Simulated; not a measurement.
A ladder of methods for BNH6 (B(NH3)H3)

The species is BNH6 (8 atoms), meant as a singlet with charge 0. SMILES: `[H]B([H])([H])<-N`. The shape is that of a GFN2-xTB optimisation.

```xyz
8

B    -0.0022    0.0030   -0.8307
N     0.0021   -0.0030    0.8280
H    -0.9561    0.0344    1.1535
H     0.5158    0.8072    1.1527
H     0.4496   -0.8541    1.1461
H     1.1434   -0.0321   -1.1528
H    -0.5450    1.0152   -1.1449
H    -0.6076   -0.9705   -1.1519
```

Quantity: the energy change with the B1–H7 bond stretched from 1.191 to 1.786 Å, in eV. The values are calculated.

```tsv
level	kind	program	value (eV)	less FCI/STO-3G	CPU time (all runs)
SVWN5/STO-3G (restricted)	LDA	unnamed code	2.53	+0.09	1.5 s
revPBE/STO-3G (restricted)	GGA	unnamed code	2.37	-0.07	2.3 s
r2SCAN/STO-3G (restricted)	meta-GGA	unnamed code	2.59	+0.15	4.8 s
B3LYP/STO-3G (restricted)	global hybrid	unnamed code	2.57	+0.13	2.5 s
HSE06/STO-3G (restricted)	range-separated hybrid	unnamed code	2.67	+0.23	2.8 s
wB97X/STO-3G (restricted)	range-separated hybrid	unnamed code	2.72	+0.28	11 s
B2PLYP/STO-3G (restricted)	double hybrid	unnamed code	2.68	+0.24	3.5 s
MP2/STO-3G (restricted)	perturbation theory	unnamed code	2.76	+0.32	0.16 s
CCSDT/STO-3G (restricted)	coupled cluster or CI	unnamed code	2.44	0.00	0.77 s
FCI/STO-3G	exact in the basis	unnamed code	2.44	0.00	1.9 min
```

FCI/STO-3G is exact within its basis and frozen core, so for wave-function methods in that basis the difference is their error; functionals converge differently with the basis, so for them it is only a difference. The first shape isn't each level's own minimum. The values span 2.37 to 2.76 eV. All rows use very small basis sets, so none should be taken for the real molecule's value. Times are those of the runs behind each value, whatever else they computed, on shared processors: orders of magnitude only.

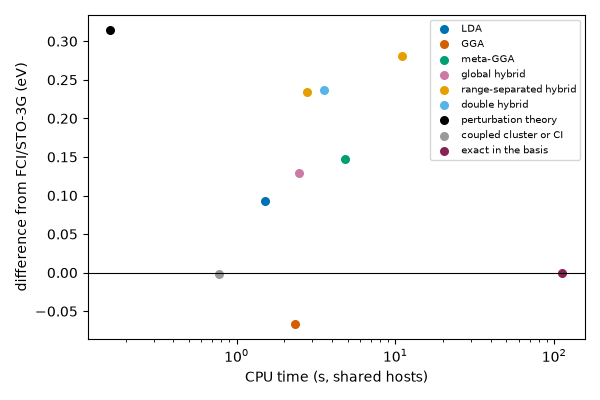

Difference from FCI/STO-3G against processor time, one point a level.

Hardware for the timed runs behind this: one thread of Arm Neoverse V1. The hosts were shared, and the program was a development build.
